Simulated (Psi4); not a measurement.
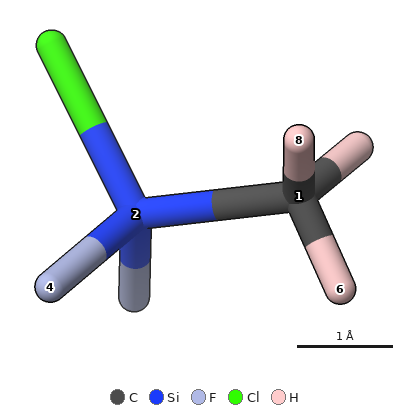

**Figure 1.** The structure (stick view, seen at a tilt; atoms are numbered from 1 in the order of the input).

Single-point calculation, with input and output: CH$_{3}$ClF$_{2}$Si

- system: CH$_{3}$ClF$_{2}$Si
- method: PBE/def2-TZVP, RKS (Psi4 1.11)

The geometry comes from this level: PBE0-D4/def2-TZVP.

**Input file (ch3clf2si.dat)**
```
memory 1.6 GB

molecule {
  0 1
  C     -0.808500    -0.299000     0.512200
  Si     0.690600     0.151400    -0.439200
  F      1.987000    -0.472300     0.219100
  F      0.616200    -0.415600    -1.914200
  Cl     0.963100     2.158500    -0.560900
  H     -0.917100    -1.385400     0.549800
  H     -0.740200     0.080400     1.533400
  H     -1.698800     0.124800     0.044100
  symmetry c1
}

set globals {
  basis def2-TZVP
  scf_type df
  damping_percentage 30
}

e, wfn = energy("pbe", return_wfn=True)
```

Run on 1 thread of Intel Xeon @ 2.90GHz (Ice Lake), 192 GiB of memory available, shared host.

Launch command:
```bash
psi4 -i ch3clf2si.dat -o ch3clf2si.out -n 1
```

**Log**
```
Psi4 1.11 release

   => Loading Basis Set <=

    Name: DEF2-TZVP
    Role: ORBITAL
    Keyword: BASIS

         ---------------------------------------------------------
                                   SCF
                              RKS Reference
                        1 Threads,   1525 MiB Core
         ---------------------------------------------------------

  ==> Geometry <==

    Molecular point group: c1
    Full point group: C1

    Geometry (in Angstrom), charge = 0, multiplicity = 1:

       Center              X                  Y                   Z               Mass
    ------------   -----------------  -----------------  -----------------  -----------------
         C           -1.579170733429    -0.799748732865     0.993507567973    12.000000000000
         SI          -0.080070733429    -0.349348732865     0.042107567973    27.976926534650
         F            1.216329266571    -0.973048732865     0.700407567973    18.998403162730
         F           -0.154470733429    -0.916348732865    -1.432892432027    18.998403162730
         CL           0.192429266571     1.657751267135    -0.079592432027    34.968852682000
         H           -1.687770733429    -1.886148732865     1.031107567973     1.007825032230
         H           -1.510870733429    -0.420348732865     2.014707567973     1.007825032230
         H           -2.469470733429    -0.375948732865     0.525407567973     1.007825032230

  Running in c1 symmetry.

  Rotational constants: A =      0.12511  B =      0.08022  C =      0.07680 [cm^-1]
  Rotational constants: A =   3750.73729  B =   2404.86574  C =   2302.36457 [MHz]
  Nuclear repulsion =  314.840916704480094

  Charge       = 0
  Multiplicity = 1
  Electrons    = 58
  Nalpha       = 29
  Nbeta        = 29

  ==> Algorithm <==

  SCF Algorithm Type is DF.
  DIIS enabled.
  MOM disabled.
  Fractional occupation disabled.
  Guess Type is SAD.
  Energy threshold   = 1.00e-06
  Density threshold  = 1.00e-06
  Integral threshold = 1.00e-12

  ==> Primary Basis <==

  Basis Set: DEF2-TZVP
    Blend: DEF2-TZVP
    Number of shells: 71
    Number of basis functions: 185
    Number of Cartesian functions: 210
    Spherical Harmonics?: true
    Max angular momentum: 3

  ==> DFT Potential <==

   => LibXC <=

    Version 7.1.2

   => Composite Functional: PBE <=

    PBE GGA Exchange-Correlation Functional

    Deriv               =              1
    GGA                 =           TRUE
    Meta                =          FALSE

    Exchange Hybrid     =          FALSE
    MP2 Hybrid          =          FALSE

   => Exchange Functionals <=

    1.0000     XC_GGA_X_PBE

   => Correlation Functionals <=

    1.0000     XC_GGA_C_PBE

   => LibXC Density Thresholds  <==

    XC_GGA_C_PBE:  1.00E-12
    XC_GGA_X_PBE:  1.00E-15

   => Molecular Quadrature <=

    Radial Scheme          =       TREUTLER
    Pruning Scheme         =           NONE
    Nuclear Scheme         =       TREUTLER

    Blocking Scheme        =         OCTREE
    BS radius alpha        =              1
    Pruning alpha          =              1
    Radial Points          =             75
    Spherical Points       =            302
    Total Points           =         172170
    Total Blocks           =           1349
    Max Points             =            256
    Max Functions          =            177
    Weights Tolerance      =       1.00E-15

   => Loading Basis Set <=

    Name: (DEF2-TZVP AUX)
    Role: JKFIT
    Keyword: DF_BASIS_SCF

  ==> Integral Setup <==

  DFHelper Memory: AOs need 0.141 GiB; user supplied 0.488 GiB.
  SCF_SUBTYPE=INCORE selected. In-core MEM_DF algorithm will be used.
  Using in-core AOs.

  ==> MemDFJK: Density-Fitted J/K Matrices <==

    J tasked:                   Yes
    K tasked:                    No
    wK tasked:                   No
    Memory [MiB]:               499
    Algorithm:                 Core
    Schwarz Cutoff:           1E-12
    Mask sparsity (%):       4.2367
    Fitting Condition:        1E-10

   => Auxiliary Basis Set <=

  Basis Set: (DEF2-TZVP AUX)
    Blend: DEF2-UNIVERSAL-JKFIT
    Number of shells: 169
    Number of basis functions: 539
    Number of Cartesian functions: 645
    Spherical Harmonics?: true
    Max angular momentum: 4

  Cached 100.0% of DFT collocation blocks in 0.630 [GiB].

  Minimum eigenvalue in the overlap matrix is 1.2365958558E-03.
  Reciprocal condition number of the overlap matrix is 1.7631357433E-04.
    Using symmetric orthogonalization.

  ==> Pre-Iterations <==

  SCF Guess: Superposition of Atomic Densities via on-the-fly atomic UHF (no occupation information).

   -------------------------
    Irrep   Nso     Nmo
   -------------------------
     A        185     185
   -------------------------
    Total     185     185
   -------------------------

  ==> Iterations <==

                           Total Energy        Delta E     RMS |[F,P]|

   @DF-RKS iter SAD:  -988.61174876683674   -9.88612e+02   0.00000e+00
   @DF-RKS iter   1:  -988.59789033421521    1.38584e-02   5.70741e-03 ADIIS/DIIS
   @DF-RKS iter   2:  -988.06249938312396    5.35391e-01   7.57550e-03 ADIIS/DIIS/DAMP=30%
   @DF-RKS iter   3:  -986.73333745920092    1.32916e+00   1.02760e-03 ADIIS/DIIS/DAMP=30%
   @DF-RKS iter   4:  -988.51945226155476   -1.78611e+00   1.39306e-03 ADIIS/DIIS/DAMP=30%
   @DF-RKS iter   5:  -988.86574038286756   -3.46288e-01   9.26694e-04 ADIIS/DIIS/DAMP=30%
   @DF-RKS iter   6:  -988.95256967301248   -8.68293e-02   6.28223e-04 ADIIS/DIIS/DAMP=30%
   @DF-RKS iter   7:  -988.93047439979330    2.20953e-02   3.69901e-04 ADIIS/DIIS/DAMP=30%
   @DF-RKS iter   8:  -988.97904572964956   -4.85713e-02   2.20954e-04 ADIIS/DIIS/DAMP=30%
   @DF-RKS iter   9:  -989.01577091202182   -3.67252e-02   1.40620e-04 ADIIS/DIIS/DAMP=30%
   @DF-RKS iter  10:  -989.02314151492692   -7.37060e-03   7.99788e-05 DIIS/DAMP=30%
   @DF-RKS iter  11:  -989.03302604060855   -9.88453e-03   4.52431e-05 DIIS/DAMP=30%
   @DF-RKS iter  12:  -989.03690833632356   -3.88230e-03   1.76866e-05 DIIS/DAMP=30%
   @DF-RKS iter  13:  -989.04388718558357   -6.97885e-03   1.16745e-05 DIIS/DAMP=30%
   @DF-RKS iter  14:  -989.04559061270959   -1.70343e-03   6.77243e-06 DIIS/DAMP=30%
   @DF-RKS iter  15:  -989.04532370387017    2.66909e-04   2.33351e-06 DIIS/DAMP=30%
   @DF-RKS iter  16:  -989.04639203592865   -1.06833e-03   1.47706e-06 DIIS/DAMP=30%
   @DF-RKS iter  17:  -989.04672930433537   -3.37268e-04   6.24878e-07 DIIS/DAMP=30%
   @DF-RKS iter  18:  -989.04686535686210   -1.36053e-04   3.77252e-07 DIIS/DAMP=30%
   @DF-RKS iter  19:  -989.04680659235783    5.87645e-05   2.77342e-07 DIIS/DAMP=30%
   @DF-RKS iter  20:  -989.04685387846678   -4.72861e-05   3.25840e-08 DIIS/DAMP=30%
   @DF-RKS iter  21:  -989.04681106353087    4.28149e-05   5.11276e-08 DIIS/DAMP=30%
   @DF-RKS iter  22:  -989.04679391498235    1.71485e-05   2.37368e-08 DIIS/DAMP=30%
   @DF-RKS iter  23:  -989.04679371734017    1.97642e-07   1.62901e-08 DIIS/DAMP=30%
  Energy and wave function converged.

  ==> Post-Iterations <==

   Electrons on quadrature grid:
      Ntotal   =   58.0000454245 ; deviation = 4.542e-05

    Orbital Energies [Eh]
    ---------------------

    Doubly Occupied:

       1A   -100.666215     2A    -65.487871     3A    -24.264823
       4A    -24.264793     5A     -9.894799     6A     -9.182216
       7A     -7.002333     8A     -6.996693     9A     -6.996635
      10A     -5.126347    11A     -3.538100    12A     -3.538054
      13A     -3.534202    14A     -1.114557    15A     -1.095800
      16A     -0.770019    17A     -0.663745    18A     -0.509107
      19A     -0.450697    20A     -0.431485    21A     -0.419488
      22A     -0.396845    23A     -0.388945    24A     -0.383724
      25A     -0.375357    26A     -0.367050    27A     -0.323777
      28A     -0.304884    29A     -0.301086

    Virtual:

      30A      0.000007    31A      0.018027    32A      0.026360
      33A      0.034646    34A      0.069911    35A      0.070868
      36A      0.091659    37A      0.127781    38A      0.145924
      39A      0.153278    40A      0.167220    41A      0.184276
      42A      0.206022    43A      0.225770    44A      0.226365
      45A      0.260136    46A      0.294431    47A      0.328009
      48A      0.337806    49A      0.355586    50A      0.370728
      51A      0.381848    52A      0.404055    53A      0.410559
      54A      0.434986    55A      0.455184    56A      0.473530
      57A      0.500949    58A      0.547084    59A      0.569943
      60A      0.577246    61A      0.592623    62A      0.595323
      63A      0.612467    64A      0.689882    65A      0.691496
      66A      0.732536    67A      0.764062    68A      0.774513
      69A      0.785694    70A      0.869791    71A      0.891180
      72A      0.919492    73A      0.924728    74A      0.948634
      75A      0.968531    76A      1.015222    77A      1.033164
      78A      1.052214    79A      1.090520    80A      1.120864
      81A      1.175993    82A      1.194164    83A      1.212925
      84A      1.256362    85A      1.317301    86A      1.335413
      87A      1.411635    88A      1.438944    89A      1.494644
      90A      1.498078    91A      1.516610    92A      1.543140
      93A      1.552223    94A      1.680617    95A      1.707194
      96A      1.748456    97A      1.776408    98A      1.811934
      99A      1.815927   100A      1.830180   101A      1.890883
     102A      1.891137   103A      1.944411   104A      1.948889
     105A      1.968272   106A      1.985921   107A      1.993055
     108A      2.103201   109A      2.139062   110A      2.151295
     111A      2.157746   112A      2.166929   113A      2.194510
     114A      2.195478   115A      2.247319   116A      2.261252
     117A      2.285799   118A      2.309290   119A      2.429579
     120A      2.437853   121A      2.456547   122A      2.476856
     123A      2.502064   124A      2.515113   125A      2.519445
     126A      2.564587   127A      2.621917   128A      2.680594
     129A      2.768494   130A      2.805955   131A      3.026788
     132A      3.029106   133A      3.152449   134A      3.159668
     135A      3.210656   136A      3.229729   137A      3.243927
     138A      3.262688   139A      3.282433   140A      3.306942
     141A      3.455419   142A      3.457707   143A      3.480607
     144A      3.575592   145A      3.681823   146A      3.924874
     147A      3.989586   148A      4.124424   149A      4.127384
     150A      4.273998   151A      6.089651   152A      6.139824
     153A      6.225235   154A      6.695881   155A      6.699096
     156A      6.707999   157A      6.710209   158A      6.712878
     159A      6.724096   160A      6.731612   161A      6.761981
     162A      6.777193   163A      6.778990   164A      6.792157
     165A      6.843006   166A      6.980329   167A      7.153234
     168A      8.137361   169A      8.143162   170A      8.164564
     171A      8.207490   172A      8.417418   173A      8.420992
     174A      8.462222   175A      8.487288   176A      8.543326
     177A      8.690819   178A     10.548963   179A     10.558826
     180A     10.758956   181A     11.702300   182A     21.908589
     183A     24.717024   184A     56.432031   185A     56.493538

    Final Occupation by Irrep:
              A
    DOCC [    29 ]
    NA   [    29 ]
    NB   [    29 ]

  @DF-RKS Final Energy:  -989.04679371734017

   => Energetics <=

    Nuclear Repulsion Energy =            314.8409167044800938
    One-Electron Energy =               -1996.0982404206372394
    Two-Electron Energy =                 768.4445091427290890
    DFT Exchange-Correlation Energy =     -76.2339791439121655
    Empirical Dispersion Energy =           0.0000000000000000
    VV10 Nonlocal Energy =                  0.0000000000000000
    Total Energy =                       -989.0467937173401651

Computation Completed

Properties will be evaluated at   0.000000,   0.000000,   0.000000 [a0]

Properties computed using the SCF density matrix

 Multipole Moments:

 ------------------------------------------------------------------------------------
     Multipole            Electronic (a.u.)      Nuclear  (a.u.)        Total (a.u.)
 ------------------------------------------------------------------------------------

 L = 1.  Multiply by 2.5417464519 to convert [e a0] to [Debye]
 Dipole X            :          5.7787170           -6.4932927           -0.7145757
 Dipole Y            :          2.1232845           -2.2575169           -0.1342325
 Dipole Z            :         -3.6573072            4.1126846            0.4553774
 Magnitude           :                                                    0.8579076

 ------------------------------------------------------------------------------------

	total time  =         22 seconds =       0.37 minutes

    Psi4 run time: 0:00:22.61
```

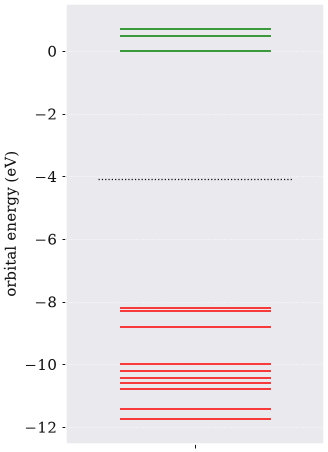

**Figure 2.** Orbital energies near the frontier; the dotted line parts filled from empty levels, and levels within 0.02 eV of each other stand side by side. Highest filled −8.19 eV, lowest empty 0.00 eV, 8.19 eV apart.

**Summary**

- outcome: converged
- total energy: −989.046794 hartree
- basis functions: 185
- HOMO: −8.19 eV
- LUMO: 0.00 eV
- dipole moment: 2.18 D
- wall time: 25 s
- peak memory: 1 GiB
